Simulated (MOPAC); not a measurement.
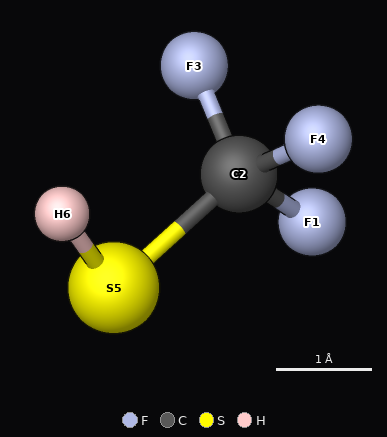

The structure (ball-and-stick view, seen at a tilt; atoms are numbered from 1 in the order of the input). Bond lengths as drawn: C–F 1.33 Å, C–S 1.86 Å and H–S 1.34 Å.

**CHF$_{3}$S: frequency calculation**

CHF$_{3}$S, computed with PM7-, closed shell (MOPAC 23.2.5).

The geometry was optimised with PM7-.

### What the program printed
```
MOPAC v23.2.5
PM7- CALCULATION RESULTS

 *  PM7        - The PM7 Hamiltonian to be used
 *  FORCE      - FORCE CALCULATION SPECIFIED
 *  THREADS=1  - MULTI-THREADING NOT USED
 *  AUX        - OUTPUT AUXILIARY INFORMATION
 *  THERMO     - THERMODYNAMIC QUANTITIES TO BE CALCULATED
THERMO(200,600,200) FORCE PM7- AUX(PRECISION=6) THREADS=1

 FC(F)(F)S
   ATOM   CHEMICAL          X               Y               Z
  NUMBER   SYMBOL      (ANGSTROMS)     (ANGSTROMS)     (ANGSTROMS)

     1       F          0.54809300  *  -0.95022800  *   1.27692600  *
     2       C          0.11765200  *  -0.37887600  *   0.15931400  *
     3       F         -0.96087000  *  -1.07098400  *  -0.19755500  *
     4       F          1.02861700  *  -0.67704800  *  -0.76325000  *
     5       S         -0.18450600  *   1.44608200  *   0.37022400  *
     6       H         -0.55583000  *   1.70016400  *  -0.89535900  *

          CARTESIAN COORDINATES

    NO.       ATOM           X           Y           Z

     1         F          0.5481     -0.9502      1.2769
     2         C          0.1177     -0.3789      0.1593
     3         F         -0.9609     -1.0710     -0.1976
     4         F          1.0286     -0.6770     -0.7633
     5         S         -0.1845      1.4461      0.3702
     6         H         -0.5558      1.7002     -0.8954

           Empirical Formula: C H F3 S  =     6 atoms

      MOLECULAR POINT GROUP   :   Cs

      RHF CALCULATION, NO. OF DOUBLY OCCUPIED LEVELS = 16

          HEAT OF FORMATION =    -152.963890 KCALS/MOLE

          CARTESIAN COORDINATE DERIVATIVES

   NUMBER  ATOM         X            Y            Z

     1       F      0.018508     0.002112     0.036242
     2       C     -0.021655     0.034929    -0.058370
     3       F     -0.024588    -0.060268     0.004005
     4       F      0.037012     0.018872     0.008817
     5       S      0.004404     0.025219     0.021861
     6       H     -0.013681    -0.020863    -0.012555

 DIPOLE           X         Y         Z       TOTAL
 POINT-CHG.     1.861    -1.122     1.565     2.677
 HYBRID         0.047     0.368    -0.544     0.658
 SUM            1.907    -0.754     1.021     2.291

          GRADIENT NORM =   0.12135

          MOLECULAR WEIGHT =  102.07

          ROTATIONAL CONSTANTS IN CM(-1)

          A =    0.19516691   B =    0.10293465   C =    0.10159997

           PRINCIPAL MOMENTS OF INERTIA IN UNITS OF 10**(-40)*GRAM-CM**2

          A =      143.4298   B =      271.9468   C =      275.5193

          ORIENTATION OF MOLECULE IN FORCE CALCULATION

    NO.       ATOM         X         Y         Z

     1          F      -1.4529    0.1610   -0.2313
     2          C      -0.1259    0.1610   -0.2313
     3          F       0.2265    1.4437   -0.2313
     4          F       0.2272   -0.2844   -1.4341
     5          S       0.5803   -0.8223    1.1832
     6          H       1.8760   -0.6511    0.8737

    FIRST DERIVATIVES WILL BE USED IN THE CALCULATION OF SECOND DERIVATIVES

          ESTIMATED TIME TO COMPLETE CALCULATION =        0.28 SECONDS

    FOR POINT-GROUP Cs   THERE ARE   2 UNIQUE SYMMETRY FUNCTIONS.

 STEP:   1 TIME =     0.01 SECS, INTEGRAL =      0.01 TIME LEFT: 172799.99
 STEP:   2 TIME =     0.01 SECS, INTEGRAL =      0.02 TIME LEFT: 172799.98
 STEP:   3 TIME =     0.00 SECS, INTEGRAL =      0.02 TIME LEFT: 172799.98
 STEP:   4 TIME =     0.01 SECS, INTEGRAL =      0.02 TIME LEFT: 172799.98
 STEP:   5 TIME =     0.01 SECS, INTEGRAL =      0.03 TIME LEFT: 172799.97
 STEP:   6 TIME =     0.00 SECS, INTEGRAL =      0.03 TIME LEFT: 172799.97
 STEP:   7 TIME =     0.01 SECS, INTEGRAL =      0.04 TIME LEFT: 172799.96
 STEP:   8 TIME =     0.01 SECS, INTEGRAL =      0.05 TIME LEFT: 172799.95
 STEP:   9 TIME =     0.00 SECS, INTEGRAL =      0.05 TIME LEFT: 172799.95
 STEP:  10                       INTEGRAL =      0.05 TIME LEFT: 172799.95
 STEP:  11                       INTEGRAL =      0.05 TIME LEFT: 172799.95
 STEP:  12                       INTEGRAL =      0.05 TIME LEFT: 172799.95
 STEP:  13 TIME =     0.00 SECS, INTEGRAL =      0.05 TIME LEFT: 172799.95
 STEP:  14 TIME =     0.01 SECS, INTEGRAL =      0.05 TIME LEFT: 172799.95
 STEP:  15 TIME =     0.00 SECS, INTEGRAL =      0.05 TIME LEFT: 172799.95
 STEP:  16 TIME =     0.00 SECS, INTEGRAL =      0.05 TIME LEFT: 172799.95
 STEP:  17 TIME =     0.01 SECS, INTEGRAL =      0.06 TIME LEFT: 172799.94
 STEP:  18 TIME =     0.01 SECS, INTEGRAL =      0.07 TIME LEFT: 172799.93

(To convert to Hartree/Bohr^2, multiply by (10^(-21) x N x a0^2)/(4.184 x 627.51) =  0.0642)

           FORCE MATRIX IN MILLIDYNES/ANGSTROM

                  F  1       C  2       F  3       F  4       S  5       H  6
 ------------------------------------------------------------------------------
     F    1   9.425877
     C    2   7.808716  16.964026
     F    3   1.109270   7.611418   9.230530
     F    4   1.107506   7.606306   1.136488   9.230530
     S    5   0.592660   1.908925   0.644878   0.645717   5.373901
     H    6   0.071712   0.343427   0.021190   0.021136   3.608201   3.664837

          HEAT OF FORMATION =    -152.963890 KCALS/MOLE

          ZERO POINT ENERGY      14.582 KCAL/MOL

           NORMAL COORDINATE ANALYSIS (Total motion = 1 Angstrom)

   Root No.       1         2         3         4         5         6         7         8

                 1 A"      1 A'      2 A"      2 A'      3 A"      3 A'      4 A'      5 A'

                 126.7     245.2     249.7     410.0     436.1     445.6     687.0     863.0

           1    0.0004    0.0857    0.0073   -0.0101    0.0065    0.1675    0.1588   -0.0356
           2    0.0131   -0.1273    0.0733    0.1034    0.2158    0.0227    0.0359    0.0039
           3    0.0088    0.1781    0.0687   -0.1494    0.1456   -0.0402   -0.0514   -0.0045
           4    0.0000    0.0865    0.0081   -0.0067   -0.0051    0.1559    0.1166   -0.0075
           5    0.0002    0.0136    0.1080   -0.0313   -0.1665    0.0312   -0.1565    0.0011
           6    0.0001   -0.0330    0.0714    0.0472   -0.1132   -0.0526    0.2245   -0.0014
           7    0.0168    0.0194   -0.1372   -0.0846   -0.1783   -0.1151   -0.0761   -0.0007
           8   -0.0035    0.0344    0.1516   -0.0087   -0.1309    0.1180   -0.1483   -0.0143
           9   -0.0081   -0.1368   -0.1695   -0.1535    0.0370    0.0989   -0.0542   -0.0004
          10   -0.0172    0.0091    0.1368   -0.0849    0.1735   -0.1233   -0.0759    0.0001
          11   -0.0081    0.1256   -0.0922    0.1467   -0.0204   -0.1301    0.1025    0.0054
          12    0.0002   -0.1003    0.1877   -0.0452   -0.1407   -0.0701    0.1198    0.0132
          13   -0.0008   -0.0986   -0.0070    0.1065    0.0009   -0.0175   -0.0471    0.0167
          14   -0.0247   -0.0201   -0.1159   -0.1287    0.0225   -0.0136    0.0636    0.0178
          15   -0.0168    0.0406   -0.0765    0.1850    0.0164    0.0202   -0.0910   -0.0267
          16    0.0231   -0.0465   -0.0038    0.0780    0.0017    0.0359   -0.0205    0.2396
          17    0.7572   -0.1405   -0.1015   -0.0828    0.0505   -0.1372    0.0285   -0.4877
          18    0.5151    0.2130   -0.0540    0.1137    0.0353    0.1988   -0.0499    0.7067

   Root No.       9        10        11        12

                 6 A'      4 A"      7 A'      8 A'

                1280.9    1457.3    1485.6    2513.1

           1   -0.1697    0.0000   -0.2009    0.0002
           2    0.0058   -0.0071    0.0035   -0.0001
           3   -0.0086   -0.0058    0.0029    0.0002
           4    0.1523    0.0141    0.4218   -0.0014
           5   -0.2276    0.4607    0.0843    0.0013
           6    0.3280    0.3132   -0.1430   -0.0019
           7    0.0430   -0.0558   -0.0304   -0.0002
           8    0.1761   -0.2036   -0.0860    0.0001
           9   -0.0053    0.0003    0.0031   -0.0001
          10    0.0427    0.0484   -0.0262   -0.0002
          11   -0.0564   -0.0768    0.0290    0.0000
          12   -0.1670   -0.1907    0.0822   -0.0001
          13   -0.0076   -0.0009   -0.0042   -0.0289
          14    0.0105   -0.0024   -0.0026   -0.0040
          15   -0.0154   -0.0012    0.0052    0.0072
          16    0.0086   -0.0004   -0.0399    0.9375
          17    0.0134    0.0063    0.0866    0.1122
          18   -0.0119    0.0056   -0.1238   -0.2069

           MASS-WEIGHTED COORDINATE ANALYSIS (NORMAL COORDINATES)

   Root No.       1         2         3         4         5         6         7         8

                 1 A"      1 A'      2 A"      2 A'      3 A"      3 A'      4 A'      5 A'

                 126.7     245.2     249.7     410.0     436.1     445.6     687.0     863.0

           1    0.0019    0.2374    0.0169   -0.0225    0.0147    0.4707    0.3839   -0.1657
           2    0.0603   -0.3524    0.1694    0.2295    0.4880    0.0638    0.0867    0.0184
           3    0.0408    0.4932    0.1587   -0.3317    0.3293   -0.1131   -0.1241   -0.0208
           4    0.0000    0.1905    0.0149   -0.0118   -0.0092    0.3483    0.2241   -0.0277
           5    0.0006    0.0299    0.1985   -0.0552   -0.2993    0.0697   -0.3008    0.0041
           6    0.0004   -0.0726    0.1312    0.0833   -0.2035   -0.1175    0.4315   -0.0050
           7    0.0776    0.0537   -0.3173   -0.1877   -0.4032   -0.3236   -0.1840   -0.0031
           8   -0.0163    0.0953    0.3504   -0.0193   -0.2960    0.3317   -0.3584   -0.0665
           9   -0.0374   -0.3787   -0.3919   -0.3406    0.0837    0.2779   -0.1311   -0.0016
          10   -0.0792    0.0251    0.3163   -0.1884    0.3923   -0.3466   -0.1833    0.0006
          11   -0.0375    0.3478   -0.2131    0.3257   -0.0462   -0.3657    0.2478    0.0251
          12    0.0009   -0.2776    0.4340   -0.1004   -0.3181   -0.1969    0.2896    0.0616
          13   -0.0046   -0.3547   -0.0210    0.3070    0.0025   -0.0638   -0.1479    0.1009
          14   -0.1481   -0.0722   -0.3480   -0.3712    0.0662   -0.0498    0.1997    0.1079
          15   -0.1006    0.1459   -0.2298    0.5335    0.0483    0.0738   -0.2856   -0.1615
          16    0.0245   -0.0297   -0.0020    0.0399    0.0009    0.0233   -0.0114    0.2570
          17    0.8045   -0.0896   -0.0541   -0.0423    0.0263   -0.0888    0.0159   -0.5231
          18    0.5473    0.1358   -0.0288    0.0581    0.0184    0.1287   -0.0278    0.7580

   Root No.       9        10        11        12

                 6 A'      4 A"      7 A'      8 A'

                1280.9    1457.3    1485.6    2513.1

           1   -0.3696    0.0000   -0.4630    0.0010
           2    0.0126   -0.0132    0.0081   -0.0005
           3   -0.0186   -0.0109    0.0067    0.0008
           4    0.2638    0.0210    0.7729   -0.0049
           5   -0.3941    0.6854    0.1544    0.0047
           6    0.5680    0.4660   -0.2619   -0.0066
           7    0.0937   -0.1045   -0.0700   -0.0008
           8    0.3835   -0.3810   -0.1982    0.0003
           9   -0.0115    0.0005    0.0071   -0.0003
          10    0.0931    0.0906   -0.0605   -0.0008
          11   -0.1228   -0.1437    0.0668    0.0002
          12   -0.3636   -0.3568    0.1894   -0.0003
          13   -0.0215   -0.0022   -0.0124   -0.1658
          14    0.0296   -0.0058   -0.0077   -0.0230
          15   -0.0435   -0.0030    0.0156    0.0413
          16    0.0043   -0.0002   -0.0212    0.9553
          17    0.0067    0.0027    0.0460    0.1143
          18   -0.0060    0.0024   -0.0657   -0.2109

          DESCRIPTION OF VIBRATIONS

 VIBRATION          1    1A"         ATOM PAIR     ENERGY CONTRIBUTION    RADIAL
 FREQUENCY           126.73         S 5 -- H 6         +81.9% ( 99.5%)      0.0%
 TRANSITION DIPOLE   0.4980         F 3 -- F 4          +3.7% ( 21.1%)      0.1%
 TRAVEL (Ang.)       0.7523         C 2 -- F 3          +2.8% ( 18.4%)      0.2%
 REDUCED MASS        0.9401         C 2 -- F 4          +2.8% ( 18.4%)      1.0%
 EFFECTIVE MASS      2.0627
 FORCE CONSTANT      0.0089

 VIBRATION          2    1A'         ATOM PAIR     ENERGY CONTRIBUTION    RADIAL
 FREQUENCY           245.19         C 2 -- S 5         +21.8% (133.3%)      0.0%
 TRANSITION DIPOLE   0.3559         F 1 -- F 4         +16.7% (116.9%)      1.3%
 TRAVEL (Ang.)       0.2259         F 1 -- F 3         +16.0% (114.1%)      1.6%
 REDUCED MASS        5.3872         C 2 -- F 3         +12.0% ( 99.1%)      0.6%
 EFFECTIVE MASS     34.4614         C 2 -- F 4         +11.7% ( 97.9%)      0.7%
 FORCE CONSTANT      0.1908         F 1 -- C 2         +11.5% ( 97.0%)      0.5%

 VIBRATION          3    2A"         ATOM PAIR     ENERGY CONTRIBUTION    RADIAL
 FREQUENCY           249.72         F 3 -- F 4         +19.9% (132.5%)      0.0%
 TRANSITION DIPOLE   0.3548         C 2 -- S 5         +16.8% (121.6%)      0.0%
 TRAVEL (Ang.)       0.2142         F 1 -- C 2         +14.8% (114.1%)      0.3%
 REDUCED MASS        5.8871         F 1 -- F 3         +12.5% (104.9%)      5.4%
 EFFECTIVE MASS     21.9458         C 2 -- F 4         +11.9% (102.6%)      0.9%
 FORCE CONSTANT      0.2163         F 1 -- F 4         +11.8% (102.1%)      8.4%
                            C 2 -- F 3         +11.8% (101.8%)      0.8%

 VIBRATION          4    2A'         ATOM PAIR     ENERGY CONTRIBUTION    RADIAL
 FREQUENCY           409.98         S 5 -- H 6         +25.4% ( 71.9%)      2.8%
 TRANSITION DIPOLE   1.3814         C 2 -- S 5         +24.9% ( 71.1%)     98.2%
 TRAVEL (Ang.)       0.1286         F 3 -- F 4         +10.7% ( 46.6%)    100.0%
 REDUCED MASS        9.9397         F 1 -- F 4          +9.0% ( 42.8%)     89.2%
 EFFECTIVE MASS     26.7581
 FORCE CONSTANT      0.9843

 VIBRATION          5    3A"         ATOM PAIR     ENERGY CONTRIBUTION    RADIAL
 FREQUENCY           436.09         F 3 -- F 4         +18.5% (114.8%)      0.1%
 TRANSITION DIPOLE   0.9375         F 1 -- C 2         +18.3% (114.3%)      0.1%
 TRAVEL (Ang.)       0.1758         C 2 -- S 5         +14.5% (101.7%)      0.0%
 REDUCED MASS        5.0060         F 1 -- F 3         +13.8% ( 99.2%)     76.8%
 EFFECTIVE MASS     18.8626         F 1 -- F 4         +13.8% ( 99.1%)     72.0%
 FORCE CONSTANT      0.5609         C 2 -- F 4         +10.6% ( 86.8%)      6.6%
                            C 2 -- F 3         +10.6% ( 86.8%)      4.3%

 VIBRATION          6    3A'         ATOM PAIR     ENERGY CONTRIBUTION    RADIAL
 FREQUENCY           445.62         F 1 -- F 3         +16.7% (111.8%)     25.7%
 TRANSITION DIPOLE   0.9167         F 1 -- F 4         +16.7% (111.8%)     30.4%
 TRAVEL (Ang.)       0.1820         C 2 -- F 4         +15.9% (108.8%)      0.2%
 REDUCED MASS        4.5668         C 2 -- F 3         +15.8% (108.8%)      0.8%
 EFFECTIVE MASS     19.1420         C 2 -- S 5         +15.1% (106.2%)      1.2%
 FORCE CONSTANT      0.5343         F 3 -- F 4         +10.5% ( 88.4%)     99.9%

 VIBRATION          7    4A'         ATOM PAIR     ENERGY CONTRIBUTION    RADIAL
 FREQUENCY           687.05         C 2 -- S 5         +19.2% ( 96.3%)    100.0%
 TRANSITION DIPOLE   2.1990         F 1 -- C 2         +14.2% ( 82.7%)      5.3%
 TRAVEL (Ang.)       0.1626         C 2 -- F 4         +14.2% ( 82.7%)      5.5%
 REDUCED MASS        3.7127         C 2 -- F 3         +14.1% ( 82.6%)      5.5%
 EFFECTIVE MASS     18.6379         F 3 -- F 4         +12.6% ( 77.8%)    100.0%
 FORCE CONSTANT      1.0326         F 1 -- F 3         +12.4% ( 77.3%)    100.0%
                            F 1 -- F 4         +12.3% ( 77.2%)    100.0%

 VIBRATION          8    5A'         ATOM PAIR     ENERGY CONTRIBUTION    RADIAL
 FREQUENCY           863.04         S 5 -- H 6         +88.5% ( 97.6%)      1.6%
 TRANSITION DIPOLE   0.1898         F 1 -- F 3          +3.1% ( 18.3%)     17.8%
 TRAVEL (Ang.)       0.2896         F 1 -- F 4          +3.1% ( 18.3%)     20.4%
 REDUCED MASS        0.9318         F 1 -- C 2          +2.0% ( 14.6%)     97.7%
 EFFECTIVE MASS      2.3513
 FORCE CONSTANT      0.4089

 VIBRATION          9    6A'         ATOM PAIR     ENERGY CONTRIBUTION    RADIAL
 FREQUENCY          1280.89         C 2 -- F 4         +22.5% ( 75.1%)     51.4%
 TRANSITION DIPOLE   3.8004         C 2 -- F 3         +22.5% ( 75.1%)     51.2%
 TRAVEL (Ang.)       0.1038         F 1 -- C 2         +21.4% ( 73.2%)     44.1%
 REDUCED MASS        4.8832         C 2 -- S 5         +14.4% ( 60.1%)     99.9%
 EFFECTIVE MASS     15.0356
 FORCE CONSTANT      4.7204

 VIBRATION         10    4A"         ATOM PAIR     ENERGY CONTRIBUTION    RADIAL
 FREQUENCY          1457.29         C 2 -- F 3         +27.8% ( 86.4%)     82.3%
 TRANSITION DIPOLE   3.7607         C 2 -- F 4         +27.8% ( 86.4%)     79.0%
 TRAVEL (Ang.)       0.0837         F 1 -- C 2         +18.0% ( 69.5%)      0.1%
 REDUCED MASS        6.6012         C 2 -- S 5         +18.0% ( 69.4%)      0.0%
 EFFECTIVE MASS     14.0321
 FORCE CONSTANT      8.2598

 VIBRATION         11    7A'         ATOM PAIR     ENERGY CONTRIBUTION    RADIAL
 FREQUENCY          1485.57         F 1 -- C 2         +31.6% ( 92.0%)     94.2%
 TRANSITION DIPOLE   3.2113         C 2 -- F 3         +21.0% ( 74.9%)     35.0%
 TRAVEL (Ang.)       0.0825         C 2 -- F 4         +21.0% ( 74.9%)     39.7%
 REDUCED MASS        6.6652         C 2 -- S 5         +18.2% ( 69.8%)      0.0%
 EFFECTIVE MASS     13.8673
 FORCE CONSTANT      8.6666

 VIBRATION         12    8A'         ATOM PAIR     ENERGY CONTRIBUTION    RADIAL
 FREQUENCY          2513.13         S 5 -- H 6         +99.9% (100.0%)    100.0%
 TRANSITION DIPOLE   0.8722         C 2 -- S 5          +0.1% (  3.2%)      0.3%
 TRAVEL (Ang.)       0.1657
 REDUCED MASS        0.9770
 EFFECTIVE MASS      1.3092
 FORCE CONSTANT      3.6357

      SYMMETRY NUMBER FOR POINT-GROUP Cs  =  1

          SYSTEM IS A GROUND STATE

 FC(F)(F)S

          MOLECULE IS NOT LINEAR

          THERE ARE 12 GENUINE VIBRATIONS IN THIS SYSTEM
          THIS THERMODYNAMICS CALCULATION IS LIMITED TO
          MOLECULES WHICH HAVE NO INTERNAL ROTATIONS

                    CALCULATED THERMODYNAMIC PROPERTIES
                                          *
   TEMP. (K)   PARTITION FUNCTION   H.O.F.    ENTHALPY  HEAT CAPACITY ENTROPY
                                   KCAL/MOL   CAL/MOLE    CAL/K/MOL  CAL/K/MOL

 298.00  VIB.     0.7110D+01                  1699.6645    11.3986     9.6014
         ROT.     0.1169D+06                   888.2803     2.9808    26.1704
         INT.     0.8314D+06                  2587.9448    14.3795    35.7717
         TRA.     0.9970D+27                  1480.4672     4.9680    39.7770
         TOT.                     -152.964    4068.4119    19.3475    75.5487

 200.00  VIB.     0.2807D+01                   725.2589     8.2966     5.6774
         ROT.     0.6430D+05                   596.1613     2.9808    24.9817
         INT.     0.1805D+06                  1321.4201    11.2774    30.6591
         TRA.     0.5482D+27                   993.6021     4.9680    37.7958
         TOT.                     -154.717    2315.0223    16.2455    68.4549

 400.00  VIB.     0.1882D+02                  2987.8924    13.7542    13.3022
         ROT.     0.1819D+06                  1192.3226     2.9808    27.0479
         INT.     0.3423D+07                  4180.2149    16.7350    40.3500
         TRA.     0.1550D+28                  1987.2043     4.9680    41.2394
         TOT.                     -150.865    6167.4192    21.7030    81.5894

 600.00  VIB.     0.1131D+03                  6084.7969    16.9627    19.5367
         ROT.     0.3341D+06                  1788.4838     2.9808    28.2565
         INT.     0.3777D+08                  7873.2807    19.9435    47.7931
         TRA.     0.2848D+28                  2980.8064     4.9680    43.2538
         TOT.                     -146.178   10854.0871    24.9115    91.0469

   *: NOTE: HEATS OF FORMATION ARE RELATIVE TO THE
            ELEMENTS IN THEIR STANDARD STATE AT 298K
              (=  Standard Enthalpy of Formation).

            Hvib:  Zero-point energy is not included.
                   frequencies of less than zero cm-1 are not included.
            Hrot = (3/2)RT
            Htra = (3/2)RT + pV = (5/2)RT

            Heat capacity is Cp, not Cv

           FORCE CONSTANT IN CARTESIAN COORDINATES (Millidynes/A)

    ATOM   CHEMICAL       X               Y               Z
   NUMBER   SYMBOL  FORCE CONSTANT  FORCE CONSTANT  FORCE CONSTANT

      1       F        9.347317        0.788970        0.778291
      2       C       10.505208        9.690997        8.805185
      3       F        1.471894        8.319508        0.494387
      4       F        1.294672        1.768264        7.222852
      5       S        4.106136        1.299825        2.471272
      6       H        3.453004        0.180839        0.432627

 *                    *
 * JOB ENDED NORMALLY *
 *                    *

 TOTAL JOB TIME:             0.10 SECONDS

 == MOPAC DONE ==
```

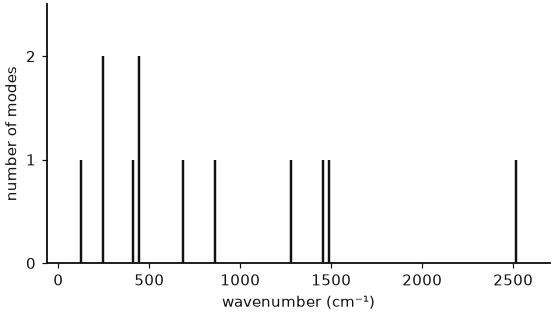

Harmonic vibrational wavenumbers from the force constants; neighbouring modes closer than 11 cm⁻¹ are counted in one stick. 12 modes from 127 to 2513 cm⁻¹, none imaginary.

This output came from the following input.

### Input (mol.mop)
```
THERMO(200,600,200) FORCE PM7- AUX(PRECISION=6) THREADS=1

FC(F)(F)S
F 0.548093 1 -0.950228 1 1.276926 1
C 0.117652 1 -0.378876 1 0.159314 1
F -0.960870 1 -1.070984 1 -0.197555 1
F 1.028617 1 -0.677048 1 -0.763250 1
S -0.184506 1 1.446082 1 0.370224 1
H -0.555830 1 1.700164 1 -0.895359 1
```

Launched with:
```bash
mopac mol.mop
```

### Results in brief

| quantity | value |
| --- | --- |
| outcome | converged |
| heat of formation | −152.96 kcal/mol |
| basis functions | 26 |
| zero-point energy | 0.023238 hartree |
| wavenumbers, lowest and highest | 127 and 2513 cm⁻¹ |
| hardware | 1 thread of Arm Neoverse V2, 24 GiB of memory available, shared host |
| peak memory | 0.073 GiB |

### Notes

MOPAC's energies along a path are heats of formation.
